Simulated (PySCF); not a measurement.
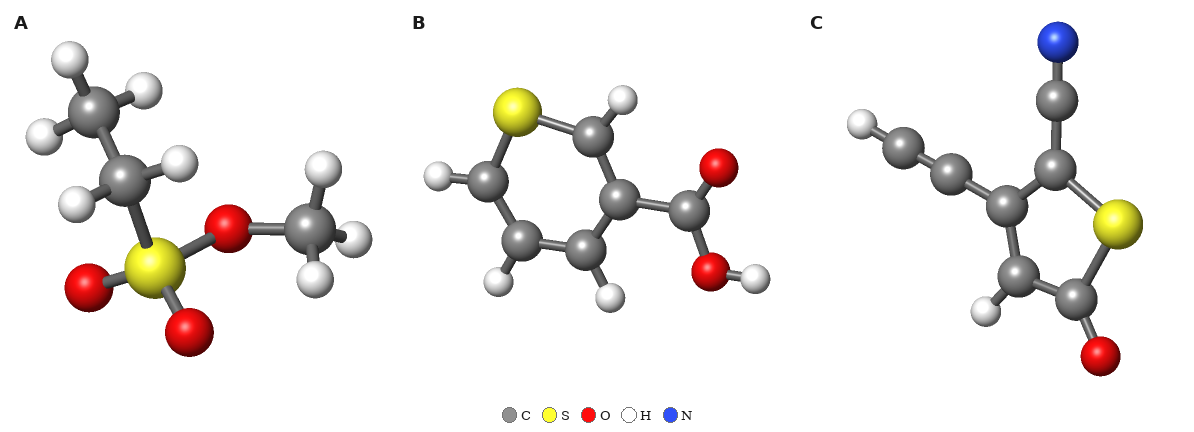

The picture comes from a calculation with PySCF.

Question: Match each picture to its SMILES.
(1) O=C(O)c1ccc[s+]c1
(2) CCS(=O)(=O)OC
(3) C#Cc1cc([O-])sc1C#N

Answer: A is (2), B is (1), C is (3).

Cost: 3 timed runs behind this (inputs of 12 to 15 atoms) took 19 to 20 s of wall time each, on one thread of AMD EPYC 9R45 or Intel Xeon Platinum 8488C. The hosts were shared with other jobs, which can slow a run.
